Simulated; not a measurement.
# Stack of 2H-ZrCl2 under alpha-Al2S3 ferroelectric layer, unshifted in a perpendicular field, part 2 of 4

Aim: how the stack of 2H-ZrCl2 under alpha-Al2S3 ferroelectric layer, unshifted screens a field along its normal, and what the field does to its bands. A positive field points along +c.

Plane-wave DFT, PBE-D3(BJ), built-in PAW (the session's first sound run).

So far. Step 2 (Relaxing the slab): The lattice constant a goes from 3.575 to 3.487 Å.

### Step 3. Atoms held, field 0, start network

A sawtooth potential applies the field, turning back in the middle of the vacuum. With the dipole correction the typed value is the field outside the slab. The induced dipole is small, so the SCF threshold is tight.

The cell differs from the one that the last finished run ended in (c 56.624 → 30.342 Å).

input.yaml reads:

```yaml
crystal:
  lattice:
    - [3.487081727, 0.0, 0.0]
    - [-1.7435408635, 3.0199013607, 0.0]
    - [0.0, 0.0, 30.342431388]
  atoms:
    - { symbol: Cl, position: [0.3333333333, 0.6666666667, 0.2966143314] }
    - { symbol: Zr, position: [0.0, 0.0, 0.3517689268] }
    - { symbol: Cl, position: [0.3333333333, 0.6666666667, 0.4066971742] }
    - { symbol: S, position: [0.0, 0.0, 0.5089759965] }
    - { symbol: Al, position: [0.3333333333, 0.6666666667, 0.5442528781] }
    - { symbol: S, position: [0.3333333333, 0.6666666667, 0.615692839] }
    - { symbol: Al, position: [0.6666666667, 0.3333333333, 0.6657162577] }
    - { symbol: S, position: [0.0, 0.0, 0.7033856686] }
kpoints:
  mp_grid: { grid: [18, 18, 1] }
  band_path:
    path: [[0, 0, 0], [0.5, 0, 0], [0.33333333, 0.33333333, 0], [0, 0, 0]]
    npoints: 16
hamiltonian:
  xc: pbe
  dispersion: d3bj
scf:
  occupations: { method: fermi_dirac, width: 0.05 }
  convergence: { dr2_threshold: 1.0e-10 }
efield:
  axis: 3
  dipole_correction: true
  ramp_position: 0.97
  ramp_width: 0.06
  amplitude: 0
output:
  dos: { projected: true, e_range: [-6, 5] }
  bader: true
  write_potential: true
  write_density: true
  volumetric_format: npy
  elf: true
```

Started as:

```sh
> dft run input.yaml --threads 4 --pin off --max-ram 6144MiB --backend cpu --events-out ev --progress --plain --runs-dir out
```

Numbers of over 12 decimals in the logs are rounded to 6 here.

Log:

```text
[...]
Crystal: 8 atoms, lattice volume = 319.525 Å³
Basis set: ecut = 420 eV, 6215 PW (Γ)
Bands: 33, of which v1, the nominal top of the filled ones, is band 25 counted from 1 (24 counted from 0)
Symmetry: 6 space group operations
[...]
k-points: 37 of 324 (time reversal used)
[...]
SCF iter   1: F=—  HF=-10136.307983 eV  |F-HF|=—  |Δ(HF+E_count)|=         —  Δρ=2.52e-3  dr2=1.36e-1  ethr=1.77e-3  p=-0.066 e·Å  D=-3.74e-2 V/Å  ΔV_dip=1.13 eV  dr2_dipole=5.00e-2  V_vac-E_F(+/−)=5.01/3.88 eV  ⟨swp⟩=11.8  Hψ=7775  notcnv=0
efield: sawtooth ramp at fractional position 0.9700 (set: `efield.ramp_position`, or a place that a band, a saddle search or an elastic batch's reference lends), width 0.0600; the density the first Hamiltonian is built on has a dipole p = -0.066 e·Å; the dipole correction subtracts the counter field D = -3.74e-2 V/Å, which shifts the + side's vacuum level by +1.13 eV against the − side's; the planar-averaged density in the ramp window peaks in size at 1.9e-5 e/Å³
[...]
SCF iter   2: F=—  HF=-10136.292088 eV  |F-HF|=—  |Δ(HF+E_count)|=   1.59e-2  Δρ=1.77e-3  dr2=4.77e-2  ethr=2.73e-4  p=-0.141 e·Å  D=-8.00e-2 V/Å  ΔV_dip=2.43 eV  dr2_dipole=7.72e-3  V_vac-E_F(+/−)=6.01/3.58 eV  ⟨swp⟩=3.5  Hψ=2169  notcnv=0  defer=57
[...]
SCF iter  11: F=-10136.287578 eV  HF=-10136.287578 eV  |F-HF|=9.64e-11  |Δ(HF+E_count)|=  5.73e-10  Δρ=1.10e-7  dr2=4.48e-11  ethr=1.00e-12  p=-0.134 e·Å  D=-7.61e-2 V/Å  ΔV_dip=2.31 eV  dr2_dipole=1.16e-12  V_vac-E_F(+/−)=5.87/3.56 eV  ⟨swp⟩=13.5  Hψ=4105  notcnv=0
SCF 1 converged in 11 iterations: F = -10136.287578 eV  dr2 = 4.48e-11
[...]
NSCF: frozen V_eff on 49 k-points
efield: sawtooth ramp at fractional position 0.9700 (kept from the solve that this one continues, or follows in the run), width 0.0600; the density the first Hamiltonian is built on has a dipole p = -0.134 e·Å; the dipole correction subtracts the counter field D = -7.61e-2 V/Å, which shifts the + side's vacuum level by +2.31 eV against the − side's; the planar-averaged density in the ramp window peaks in size at 3.9e-7 e/Å³
WARN: The output density's exchange-correlation potential varies sharply where the density is thin. Do not read a vacuum level from v_tot or v_xc, or from such a field of the output density. On a cell that repeats whose density bears no net charge and no dipole along the vacuum's axis use v_es (v_loc + v_h of the components); under efield.dipole_correction with no amplitude use v_es + v_field, which holds any externa [...]
SCF converged after 11 iterations
Free energy (F): -10136.287578 eV
[...]
Internal energy: -10136.287577 eV  (E = F + TS)
E sigma→0 (E₀):  -10136.287578 eV
Entropy (-TS):   -0.000001 eV (-0.000 meV/atom)
Fermi energy:    1.744484 eV
Dipole field:    D = -0.076141 V/Å  (p = -0.134450 e·Å, saw-weighted, corrected)
Work function:   Φ+ = 5.8664 eV   Φ− = 3.5561 eV
Levels:          The Fermi level and band energies are counted from a zero that moves with the ramp; work functions are not
[...]
--- Band table (eV; the first three rows and the last of 37) ---
  k-point 0: bands = [... 21 lower, -0.0537, 0.5485, 0.5485, 1.0327, 2.4548, 2.4548, 3.1068, 3.1068, ... 4 higher]
  k-point 1: bands = [... 21 lower, -0.1294, 0.3760, 0.5504, 1.0114, 2.4345, 2.4837, 3.0797, 3.1537, ... 4 higher]
  k-point 2: bands = [... 21 lower, -0.3176, -0.0499, 0.5313, 0.9345, 2.4187, 2.5736, 3.0448, 3.2842, ... 4 higher]
  k-point 36: bands = [... 21 lower, -2.4221, -1.6105, 0.0384, 1.2111, 2.7747, 3.0476, 3.7750, 4.0178, ... 4 higher]
--- Bader charges: 8 sites ---
  site symbol  charge [e]  shift [e]
     0     Cl     -0.7070     0.0004
     1     Zr      1.4155     0.0009
     2     Cl     -0.7125     0.0004
     3      S     -1.5319     0.0000
     4     Al      2.2532     0.0003
     5      S     -1.5703     0.0002
     6     Al      2.2873     0.0000
     7      S     -1.4343     0.0000
  estimated error of the sums over rays = 5.4e-4 e
```

Elapsed: 37 s, on 4 threads of Arm Neoverse V1, shared host; peak memory 0.85 GiB.

The column dr2 measures how far the density is from self-consistency, as an energy; F and HF (Harris–Foulkes) agree once it is small.

Numbers from this step:

| Item | Value |
| --- | --- |
| dipole along the normal | -0.1345 e·Å |
| gap along the path | 1.151 eV |
| smallest direct gap along the path | 1.421 eV |
| step between the vacuum levels | 2.310 eV |
| ionisation energy, upper face | 6.400 eV |
| electron affinity, upper face | 5.249 eV |
| ionisation energy, lower face | 4.089 eV |
| gap, the smaller of path and mesh | 1.151 eV |

Running mean over a fixed 2.7 Å (it still follows the layers) of the planar mean; the ramp of the sawtooth is left out. Electron's electrostatic potential energy less the Fermi level against z:

| z (Å) | electron's electrostatic potential energy less the Fermi level (eV) |
| --- | --- |
| 4 | 3.56 |
| 6 | 3.54 |
| 8 | -0.786 |
| 10 | -10.1 |
| 12 | -7.34 |
| 14 | -0.531 |
| 16 | -6.78 |
| 18 | -3.71 |
| 20 | -5.67 |
| 22 | -0.601 |
| 24 | 5.78 |
| 26 | 5.87 |

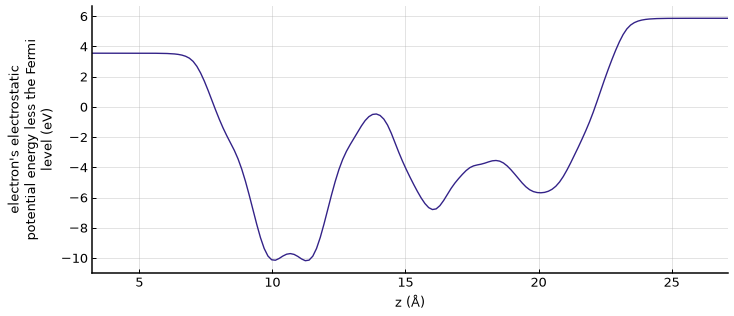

Electron's electrostatic potential energy less the Fermi level, plotted against z.

The density of states has structure finer than the step of the table below, so its rows give means over 0.5 eV, whole bins alone (the curve runs from -6 to 2.6 eV). Peaks (eV: height): -5.78: 12.8, -5.48: 19.4, -5.26: 17.9, -2.09: 17.1, -1.86: 15.6, 2.08: 11.8, 2.44: 13.1.

The density of states by energy, zero at the Fermi level of the run, which the smearing sets inside the gap; means over each step:

```csv
energy (eV),density of states (states/eV a cell)
-5.5,9.29
-5.0,6.61
-4.5,2.84
-4.0,3.31
-3.5,2.29
-3.0,2.22
-2.5,2.06
-2.0,5.42
-1.5,2.86
-1.0,2.71
-0.5,0.269
0.0,0
0.5,1.09
1.0,3.77
1.5,5.07
2.0,7.14
```

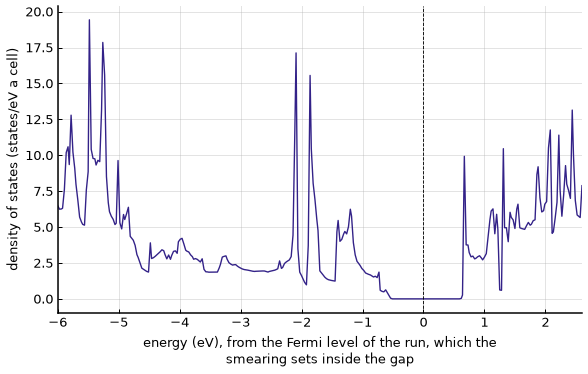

Density of states, plotted against energy.

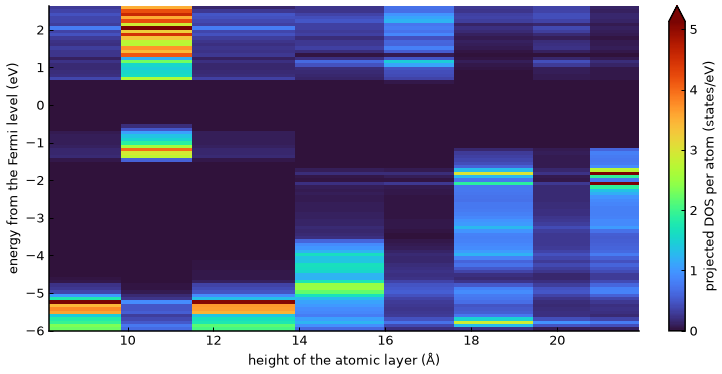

Projected DOS per atom over height of the atomic layer and energy from the Fermi level. Layers: Cl Zr Cl S Al S Al S from below.

The electronic bands at the labelled points (eV, zero at the Fermi level of the run, which the smearing sets inside the gap):

```csv
point,band 22,band 23,band 24,band 25,band 26,band 27,band 28,band 29
Γ,-1.80,-1.20,-1.20,-0.71,0.71,0.71,1.36,1.36
M,-3.24,-2.11,-1.79,-1.44,0.62,1.50,1.87,1.95
K,-4.17,-3.35,-1.71,-0.53,1.03,1.30,2.03,2.27
Γ,-1.80,-1.20,-1.20,-0.71,0.71,0.71,1.36,1.36
```

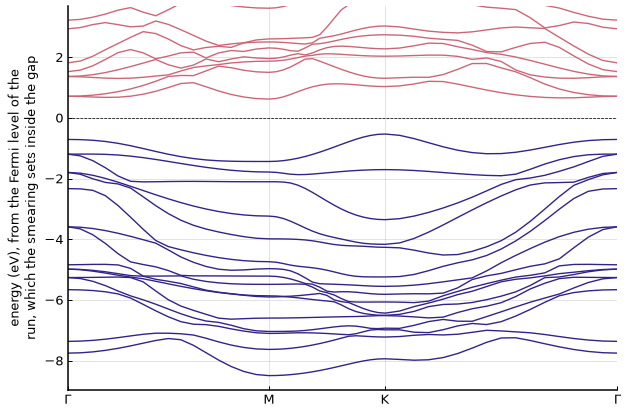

Electronic bands along the path; lines of filled and empty bands in two colours.

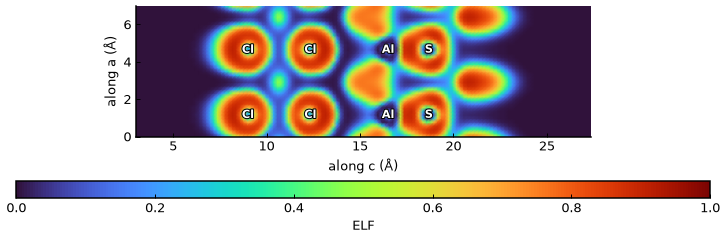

ELF in the ca plane at fractional y = 0.667, with atoms of Cl and Al and S within 0.2 Å of it. It is the smooth field of the valence electrons, not physical close to the nuclei. The far vacuum is left out of the map.

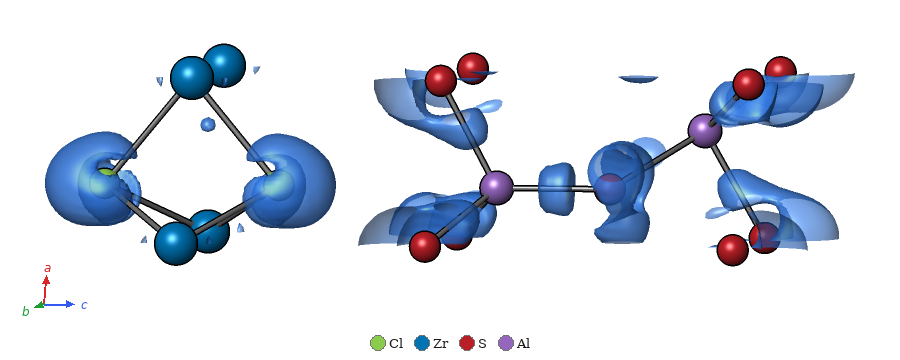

Surface of ELF = 0.85. Bonds to atoms that aren't drawn are left out.

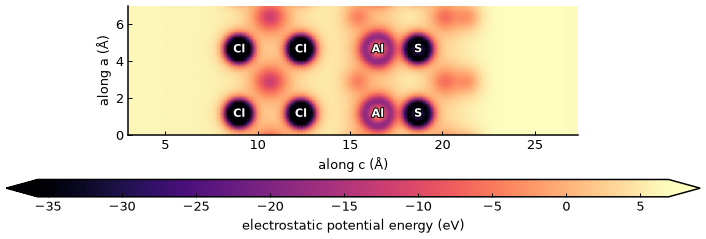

Electrostatic potential energy in the ca plane at fractional y = 0.667, with atoms of Cl and Al and S within 0.2 Å of it. With pseudopotentials it is smooth inside the atoms' cores, unlike the true potential. The far vacuum is left out of the map.

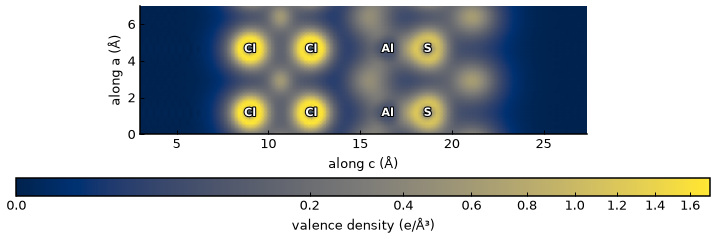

Valence density in the ca plane at fractional y = 0.667, with atoms of Cl and Al and S within 0.2 Å of it. It is the smooth field of the valence electrons, not physical close to the nuclei. The colour scale is stretched toward low values. The far vacuum is left out of the map.

The gap is 1.15 eV, with the valence edge 6.40 eV and the conduction edge 5.25 eV under the upper vacuum level.

### Step 4. Atoms held, field 0.1 V/Å

Edit input.yaml of step 3 so:

```diff
@@ -28,8 +28,6 @@
   dipole_correction: true
-  ramp_position: 0.97
-  ramp_width: 0.06
-  amplitude: 0
+  ramp_position: 0.9588
+  ramp_width: 0.0834
+  amplitude: 0.1
 output:
-  dos: { projected: true, e_range: [-6, 5] }
-  bader: true
   write_potential: true
@@ -37,2 +35 @@
   volumetric_format: npy
-  elf: true
```

Log:

```text
[...]
Crystal: 8 atoms, lattice volume = 319.525 Å³
Basis set: ecut = 420 eV, 6215 PW (Γ)
Bands: 33, of which v1, the nominal top of the filled ones, is band 25 counted from 1 (24 counted from 0)
Symmetry: 6 space group operations
[...]
k-points: 37 of 324 (time reversal used)
[...]
k-point 0: bands = [... 21 lower, 0.0341, 0.6539, 0.6539, 0.9379, 2.3593, 2.3593, 3.0114, 3.0114, ... 4 higher]
  k-point 1: bands = [... 21 lower, -0.0405, 0.4800, 0.6546, 0.9165, 2.3391, 2.3882, 2.9844, 3.0584, ... 4 higher]
  k-point 2: bands = [... 21 lower, -0.2269, 0.0517, 0.6336, 0.8393, 2.3226, 2.4782, 2.9493, 3.1888, ... 4 higher]
  k-point 36: bands = [... 21 lower, -2.3631, -1.5117, 0.1446, 1.1159, 2.8371, 2.9524, 3.6866, 3.9537, ... 4 higher]
[key lines of the parts left out:]
SCF converged after 13 iterations
Free energy (F): -10136.277622 eV
Fermi energy:    1.656675 eV
Dipole field:    D = -0.036618 V/Å  (p = -0.064660 e·Å, saw-weighted, corrected)
```

Elapsed: 23 s, on 4 threads; peak memory 0.83 GiB; 91 s of CPU time.

The dipole is -0.0647 e·Å, 0.0698 e·Å from its value without field, and the gap 1.189 eV.

### Step 5. Single point, field -0.1 V/Å

Edit input.yaml of step 4 so:

```diff
@@ -30,3 +30,3 @@
   ramp_width: 0.0834
-  amplitude: 0.1
+  amplitude: -0.1
 output:
```

Log:

```text
[...]
Crystal: 8 atoms, lattice volume = 319.525 Å³
Basis set: ecut = 420 eV, 6215 PW (Γ)
Bands: 33, of which v1, the nominal top of the filled ones, is band 25 counted from 1 (24 counted from 0)
Symmetry: 6 space group operations
[...]
k-points: 37 of 324 (time reversal used)
[...]
k-point 0: bands = [... 21 lower, -0.1447, 0.4402, 0.4402, 1.1248, 2.5475, 2.5475, 3.1994, 3.1994, ... 4 higher]
  k-point 1: bands = [... 21 lower, -0.2216, 0.2691, 0.4433, 1.1037, 2.5271, 2.5764, 3.1714, 3.2464, ... 4 higher]
  k-point 2: bands = [... 21 lower, -0.4116, -0.1544, 0.4261, 1.0271, 2.5115, 2.6663, 3.1368, 3.3768, ... 4 higher]
  k-point 36: bands = [... 21 lower, -2.4828, -1.7121, -0.0707, 1.3036, 2.7077, 3.1402, 3.8618, 4.0628, ... 4 higher]
[key lines of the parts left out:]
SCF converged after 13 iterations
Free energy (F): -10136.304511 eV
Fermi energy:    1.788683 eV
Dipole field:    D = -0.115648 V/Å  (p = -0.204212 e·Å, saw-weighted, corrected)
```

Elapsed: 23 s, on 4 threads; peak memory 0.84 GiB.

The dipole is -0.204 e·Å, -0.0698 e·Å from its value without field, and the gap 0.997 eV.

### Step 6. Atoms held, field 0.5 V/Å

Edit input.yaml of step 5 so:

```diff
@@ -28,5 +28,5 @@
   dipole_correction: true
-  ramp_position: 0.9588
-  ramp_width: 0.0834
-  amplitude: -0.1
+  ramp_position: 0.905
+  ramp_width: 0.191
+  amplitude: 0.5
 output:
```

Log:

```text
[...]
Crystal: 8 atoms, lattice volume = 319.525 Å³
Basis set: ecut = 420 eV, 6215 PW (Γ)
Bands: 33, of which v1, the nominal top of the filled ones, is band 25 counted from 1 (24 counted from 0)
Symmetry: 6 space group operations
[...]
k-points: 37 of 324 (time reversal used)
[...]
k-point 0: bands = [... 21 lower, 0.3782, 0.5649, 1.0694, 1.0694, 1.9812, 1.9812, 2.6336, 2.6336, ... 4 higher]
  k-point 1: bands = [... 21 lower, 0.3076, 0.5414, 0.8923, 1.0660, 1.9583, 2.0101, 2.5934, 2.6805, ... 4 higher]
  k-point 2: bands = [... 21 lower, 0.1280, 0.4413, 0.4766, 1.0380, 1.9351, 2.1001, 2.5571, 2.8109, ... 4 higher]
  k-point 36: bands = [... 21 lower, -2.0434, -1.1216, 0.5632, 0.7382, 2.5746, 3.0247, 3.3893, 3.6265, ... 4 higher]
[key lines of the parts left out:]
SCF converged after 13 iterations
Free energy (F): -10136.307723 eV
Fermi energy:    1.472310 eV
Dipole field:    D = 0.122086 V/Å  (p = 0.215580 e·Å, saw-weighted, corrected)
```

The job ended after 24 s (4 threads; peak memory 0.83 GiB; 95 s of CPU time).

The dipole is 0.216 e·Å, 0.350 e·Å from its value without field, and the gap 0.846 eV.

### Step 7. Atoms held, field -0.3 V/Å

Edit input.yaml of step 6 so:

```diff
@@ -28,6 +28,8 @@
   dipole_correction: true
-  ramp_position: 0.905
-  ramp_width: 0.191
-  amplitude: 0.5
+  ramp_position: 0.9564
+  ramp_width: 0.0881
+  amplitude: -0.3
 output:
+  dos: { projected: true, e_range: [-6, 5] }
+  bader: true
   write_potential: true
@@ -35 +37,2 @@
   volumetric_format: npy
+  elf: true
```

Log:

```text
[...]
Crystal: 8 atoms, lattice volume = 319.525 Å³
Basis set: ecut = 420 eV, 6215 PW (Γ)
Bands: 33, of which v1, the nominal top of the filled ones, is band 25 counted from 1 (24 counted from 0)
Symmetry: 6 space group operations
[...]
k-points: 37 of 324 (time reversal used)
[...]
--- Bader charges: 8 sites ---
  site symbol  charge [e]  shift [e]
     0     Cl     -0.6960     0.0004
     1     Zr      1.4160     0.0009
     2     Cl     -0.7204     0.0004
     3      S     -1.5258     0.0000
     4     Al      2.2546     0.0003
     5      S     -1.5710     0.0002
     6     Al      2.2887     0.0000
     7      S     -1.4460     0.0000
  estimated error of the sums over rays = 5.1e-4 e
[key lines of the parts left out:]
SCF converged after 13 iterations
Free energy (F): -10136.359307 eV
Fermi energy:    1.822226 eV
Dipole field:    D = -0.194688 V/Å  (p = -0.343781 e·Å, saw-weighted, corrected)
```

Wall time 38 s (4 threads); peak memory 0.83 GiB.

The dipole is -0.344 e·Å, -0.209 e·Å from its value without field, and the gap 0.689 eV.

(Part 2 of 4 ends here.)

[Logs are printed without paths, hosts, clocks, repeated set-up lines and the standing remarks that a program may print on its own settings, such as how far it seeks lower states.]

[Hosts, paths, dates, database ids (printed as entryN), source tags and the programs' standing remarks are cut or masked in the printed files.]

[Maps of the electrostatic potential energy from the program leave out the sawtooth potential of an applied field or a dipole correction, so their vacuum need not be flat; planar profiles and work functions include it.]
